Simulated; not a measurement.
**GdIn: single-point calculation**

The run: single-point calculation of GdIn (2 atoms in the cell). Method and program: DFT, PBE, plane waves, PAW, spin-polarised.

The structure was built on a prototype by a generator; it need not be a known phase. Figures and captions count atoms from 1; the log counts them from 0 in places.

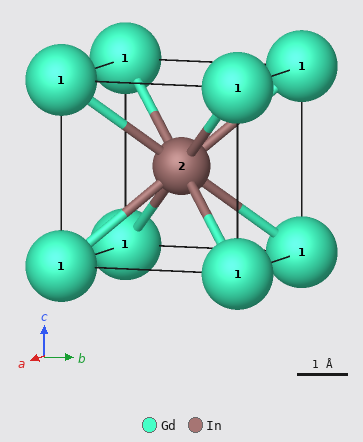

The structure as given in the input (ball-and-stick view of the cell of the calculation, set on other vectors, seen slightly off an axis; atoms are numbered from 1 in the order of the input). Near neighbours in the crystal (not all of them lie inside the picture): Gd has 8 In at 3.30 Å; In has 8 Gd at 3.30 Å.

Input file
```yaml
crystal:
  lattice:
    - [3.8124606732, 0.0, 0.0]
    - [0.0, 5.39163359, 0.0]
    - [0.0, 2.695816795, 2.695816795]
  atoms:
    - { symbol: Gd, position: [0.0, 0.0, 0.0], spin: 7.76 }
    - { symbol: In, position: [0.5, 0.5, 0.0] }
basis:
  ecutwfc: 420
kpoints:
  mp_grid: { grid: [9, 7, 13], shift: [0.5, 0.5, 0.5] }
hamiltonian:
  xc: pbe
scf:
  occupations: { method: gaussian, width: 0.2 }
output:
  forces: true
  eigenvalues: true
  stress: true
magnetization:
  spin_polarized: true
```

Machine: 4 threads of Intel Xeon @ 2.90GHz (Ice Lake), 16 GiB of memory available, shared host.

Command:
```bash
dft run input.yaml --threads 4 --pin off --max-ram 10240MiB --backend cpu --events-out ev --progress --plain --runs-dir out
```

Log
```
Warning: crystal.symmetry: narrowed to the stabiliser of the k-point mesh — unitary ops 48 → 4; excluded 44 operations that carry a point of the 9×7×13 mesh (shift [0.5, 0.5, 0.5]) off the mesh (the run samples exactly the mesh kpoints.mp_grid names, as under crystal.symmetry.detect: false, and its converged state has the mesh's symmetry, not the crystal's; ε∞, the Born charges and the force constants of a linear response (`dielectric:` by the response, `phonons.method: dfpt`) are averaged over those of the crystal's operations that the state keeps within a tolerance, where `mesh_tensors`, `unaveraged_element` or `gamma_mean_max_change_ev_ang2` stands beside them; a row that `dielectric.field_direction` solves alone is averaged likewise, with nothing beside; a Γ-centred mesh of equal divisions is mapped onto itself by every operation and keeps the whole group, as does a half-shifted one under kpoints.further_shifts: images)
Engine: dft, x86_64-unknown-linux-gnu
Pseudopotentials: kind: paw
Pseudopotential: Gd, paw, valence charge 18, recommended cutoff 420 eV (normal), Gd.paw
Pseudopotential: In, paw, valence charge 13, recommended cutoff 420 eV (normal), In.paw
Functional definition: PBE
  parameter kappa = 0.804
  parameter beta = 0.06672455060314922
  exchange = pbe_x(kappa = kappa, mu = beta*pi^2/3)
  correlation = pbe_c(beta = beta)
Crystal: 2 atoms, lattice volume = 55.414 Å³
Basis set: ecut = 420 eV, 1045 PW (Γ), exchange–correlation on 54×80×54 points (8 copies of the dense FFT grid, shifted against one another)
Bands: 24, of which v1, the nominal top of the filled ones, is band 16 counted from 1 (15 counted from 0)
Symmetry: 4 space group operations
k-points: 230 of 819
Non-local potential: Gd, projectors of the file, l = 0: 3, l = 1: 2, l = 2: 2, l = 3: 3
Non-local potential: In, projectors of the file, l = 0: 2, l = 1: 2, l = 2: 2, l = 3: 2
PAW form: soft (Blöchl's): semilocal exchange-correlation on the pseudo side does not see the compensation charge
PAW one-centre angular grid: Gd, 590 points (default); XC on 64 Gauss nodes
PAW one-centre angular grid: In, 590 points (default); XC on 64 Gauss nodes
Initial density: superposition of atomic densities (chi_scale 0.1, normalization cell)
Starting moments: Σ|m| = 7.76 μB on 1 of 2 sites
Initial wavefunctions: pseudopotential atomic-orbital guess
Functional: x = pbe(κ = 0.804, μ = 0.2195149727645171), c = pbe(β = 0.06672455060314922)
iter 1 solved again at ethr=1.08e-3 eV; its pass at ethr=3.10e-3 eV (dr2=3.35e-1 eV) is discarded
SCF iter   1: F=—  HF=-14930.981925 eV  |F-HF|=—  |Δ(HF+E_count)|=         —  Δρ=2.20e-2 (↑1.08e-2 ↓2.20e-2)  dr2=3.35e-1  dr2_m=8.39e-2  M=7.084 μB ∫|m|=7.127 μB  β_m=0.30  ethr=1.08e-3  ⟨swp⟩=1.0  Hψ=55498  notcnv=0
Mixer restart at iter 1: flushing history
preconditioner: auto → Kerker (q_TF=auto, 2.477 Å⁻¹)  [metal: Δε(μ)=0.010 eV  Ē_g=12.748 eV  σ=0.200 eV  W_gap=0.03  n_scr=18 (ndim 8)  ℏωp=26.9 eV  f_vac=0.000  D(μ)=2.69/eV (n_scr^D=26)]
spin=Collinear: Kerker preconditioning applied to the charge; magnetization (m = ρ↑ − ρ↓) channel mixes plain (no charge-response kernel on spin).
SCF iter   2: F=—  HF=-14930.995836 eV  |F-HF|=—  |Δ(HF+E_count)|=   1.39e-2  Δρ=1.82e-2 (↑8.37e-3 ↓1.82e-2)  dr2=2.18e-1  dr2_m=5.79e-2  M=7.088 μB ∫|m|=7.141 μB  β_m=0.57  ethr=1.08e-3  ⟨swp⟩=1.3  Hψ=11220  notcnv=0
SCF iter   3: F=—  HF=-14931.072460 eV  |F-HF|=—  |Δ(HF+E_count)|=   7.66e-2  Δρ=6.15e-3 (↑2.30e-3 ↓6.15e-3)  dr2=2.97e-2  dr2_m=6.38e-3  M=7.125 μB ∫|m|=7.213 μB  β_m=0.75  ethr=7.04e-4  ⟨swp⟩=2.4  Hψ=23561  notcnv=0  defer=21
SCF iter   4: F=—  HF=-14931.079753 eV  |F-HF|=—  |Δ(HF+E_count)|=   7.29e-3  Δρ=1.13e-3 (↑7.28e-4 ↓1.13e-3)  dr2=1.21e-3  dr2_m=1.42e-4  M=7.163 μB ∫|m|=7.266 μB  β_m=0.88  ethr=9.58e-5  ⟨swp⟩=2.1  Hψ=20163  notcnv=0  defer=20
SCF iter   5: F=—  HF=-14931.080899 eV  |F-HF|=—  |Δ(HF+E_count)|=   1.15e-3  Δρ=6.33e-4 (↑6.33e-4 ↓3.78e-4)  dr2=3.76e-4  dr2_m=1.12e-5  M=7.171 μB ∫|m|=7.272 μB  β_m=0.72  ethr=3.91e-6  ⟨swp⟩=2.0  Hψ=19716  notcnv=0  defer=20
SCF iter   6: F=—  HF=-14931.080742 eV  |F-HF|=—  |Δ(HF+E_count)|=   1.57e-4  Δρ=1.71e-4 (↑1.71e-4 ↓1.34e-4)  dr2=4.32e-5  dr2_m=1.24e-6  M=7.172 μB ∫|m|=7.273 μB  β_m=0.86  ethr=1.21e-6  ⟨swp⟩=2.0  Hψ=19317  notcnv=0  defer=20
SCF iter   7: F=—  HF=-14931.080748 eV  |F-HF|=—  |Δ(HF+E_count)|=   6.58e-6  Δρ=5.92e-5 (↑5.92e-5 ↓5.58e-5)  dr2=8.22e-6  dr2_m=1.99e-7  M=7.172 μB ∫|m|=7.273 μB  β_m=0.93  ethr=1.39e-7  ⟨swp⟩=2.3  Hψ=17293  notcnv=0  defer=20
SCF iter   8: F=—  HF=-14931.080749 eV  |F-HF|=—  |Δ(HF+E_count)|=   3.61e-7  Δρ=1.62e-5 (↑1.62e-5 ↓1.62e-5)  dr2=7.79e-7  dr2_m=1.25e-9  M=7.172 μB ∫|m|=7.274 μB  β_m=0.96  ethr=2.65e-8  ⟨swp⟩=2.3  Hψ=15380  notcnv=0  defer=20
SCF iter   9: F=—  HF=-14931.080749 eV  |F-HF|=—  |Δ(HF+E_count)|=   2.17e-8  Δρ=3.66e-6 (↑1.74e-6 ↓3.66e-6)  dr2=2.15e-8  dr2_m=9.93e-10  M=7.172 μB ∫|m|=7.274 μB  β_m=0.98  ethr=2.51e-9  ⟨swp⟩=2.1  Hψ=17915  notcnv=0  defer=20
SCF iter  10: F=-14931.080749 eV  HF=-14931.080749 eV  |F-HF|=1.01e-9  |Δ(HF+E_count)|=   1.42e-8  Δρ=8.14e-7 (↑7.49e-7 ↓8.14e-7)  dr2=2.89e-10  dr2_m=2.42e-10  M=7.172 μB ∫|m|=7.274 μB  ethr=6.93e-11  ⟨swp⟩=3.4  Hψ=42388  notcnv=0
SCF 1 converged in 10 iterations: F = -14931.080749 eV  dr2 = 2.89e-10
  greatest PAW one-centre occupation: 0.999 electrons in one spin orbital (limit 2), on the Gd atom at site 0 (counted from 0), in its partial waves of l = 0
```

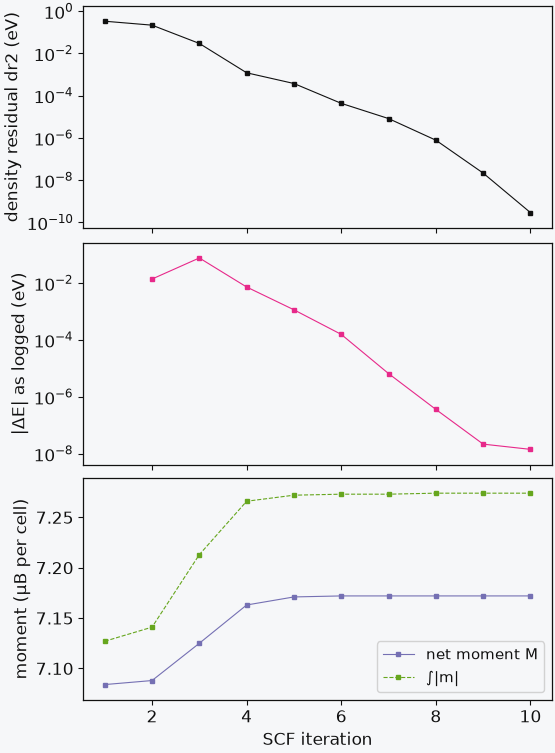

Convergence of the self-consistent field: density residual dr2, size of the energy change and magnetic moment against the SCF iteration. The residual falls at every step. The net moment stays at 7.2 μB per cell.

```
the search or the solves at the SCF's close seem to have found levels that the self-consistency loop had missed (the run counts 1). By its estimate they hold under 1e-12 electrons; where the run keeps them, the occupations were computed again with them
SCF converged after 10 iterations
Magnetization: 7.1717 μB (19.0858 up, 11.9142 down)
Absolute magnetization: 7.2728 μB (∫|ρ↑−ρ↓|, with the PAW one-centre terms)
Spin contamination: 0.0532 ħ² per cell (⟨S²⟩ above its minimum at these occupations)
Per-site moments (μB) at R_I (Å): [(7.048088313175821, 1.3619462149831236), (-0.040554304225504816, 1.3619462149831236)]
Free energy (F): -14931.080749 eV
Harris-Foulkes:  -14931.080749 eV  (|F-HF|=1.01e-9)
Internal energy: -14931.047329 eV  (E = F + TS)
E sigma→0 (E₀):  -14931.064039 eV
Entropy (-TS):   -0.033419 eV (-16.710 meV/atom)
Fermi energy:    12.373021 eV
--- Per-component energies (eV) ---
  E_band       = -26.189862
  E_kinetic    = 644.028984
  E_local      = -3090.544560  (includes V_loc(G=0)·N_el)
  E_nonlocal   = 658.087982
  E_hartree    = 1260.618450
  E_xc         = -448.664782
  E_vxc        = -352.342684  (∫ρ·V_xc dr)
  E_paw        = -10604.201795  (= ΣΔE_a)
  E_vpaw       = -406.656964  (= ΣTr[D̂ρ^β])
  E_aug_tail   = 0.000026  (compensation charges beyond the density's cutoff)
  E_ewald      = -3350.371635
  E_smearing   = -0.033419  (= −TS)
  E_closure    = 0.000000  (closes the sum)
  Σ components = -14931.080749   (vs F -14931.080749, Δ=0.00e0)
--- Forces (eV/Å), atoms counted from 1 ---
  atom   1  Gd     0.00000000     0.00000000     0.00000000
  atom   2  In     0.00000000     0.00000000     0.00000000
  max |Σ_I F_I| component: 0.00e0 eV/Å
--- Stress (GPa, compression-positive) ---
        0.115214       0.000000       0.000000
        0.000000       0.025906      -0.013240
        0.000000      -0.013240       0.067714
  P = ⅓ Tr σ = 0.0696 GPa (0.696 kbar)
--- Band table (eV; the first three rows and the last of 460) ---
  k-point 0 ↑: bands = ["-32.9364", "-10.3038", "-10.3015", "-10.2999", "-1.9784", "-1.9763", "-1.9085", "-1.9083", "-1.9067", "4.5542", "7.7044", "7.7051", "7.7054", "7.7149", "7.7165", "7.7168", "7.7695", "11.6923", "11.7077", "14.6930", "15.0953", "15.3189", "15.9217", "16.1914"]
  k-point 1 ↑: bands = ["-32.9351", "-10.3295", "-10.3016", "-10.2999", "-1.9749", "-1.9643", "-1.9106", "-1.9103", "-1.9063", "4.7177", "7.6978", "7.7078", "7.7084", "7.7147", "7.7179", "7.7191", "7.7690", "11.6095", "11.7397", "14.0366", "14.5694", "15.2083", "15.8195", "16.7303"]
  k-point 2 ↑: bands = ["-32.9318", "-10.3757", "-10.3251", "-10.2955", "-1.9630", "-1.9355", "-1.9180", "-1.9160", "-1.9071", "5.1645", "7.6898", "7.7048", "7.7131", "7.7167", "7.7224", "7.7256", "7.7670", "11.3076", "11.7589", "13.1680", "13.9182", "15.0643", "15.8599", "16.9513"]
  k-point 229 ↓: bands = ["-29.8198", "-8.2526", "-8.2516", "-7.9399", "-2.0037", "-1.9578", "-1.9577", "-1.9313", "-1.8105", "7.2228", "11.3046", "11.3060", "12.5142", "12.7368", "12.8287", "12.8296", "12.9442", "12.9729", "13.0022", "13.0025", "15.1755", "15.1775", "17.7558", "17.8920"]
```

Key numbers

| quantity | value |
| --- | --- |
| outcome | converged |
| space group (tolerance 0.01 Å) | Pm-3m (221) |
| electrons treated | 31 |
| free energy | −14931.0807 eV |
| Fermi energy | 12.373 eV |
| gap on the k-point mesh | none (metallic) |
| net moment of the cell | 7.17 μB |
| integrated absolute moment | 7.27 μB |
| pressure | 0.07 GPa |
| largest force (length of the vector) | under 0.001 eV/Å |
| wall time | 10 s (CPU time 38 s) |
| peak memory | 0.8 GiB |

Remarks

Settings chosen away from the usual ones: scf.occupations.width set to 0.2 (from 0.1); kpoints.mp_grid.shift set to [0.5, 0.5, 0.5]. These settings are looser than, or depart from, a standard set-up, so the numbers are not reference values for this system. The program warns: the k-point mesh lowers the symmetry that the run can use.
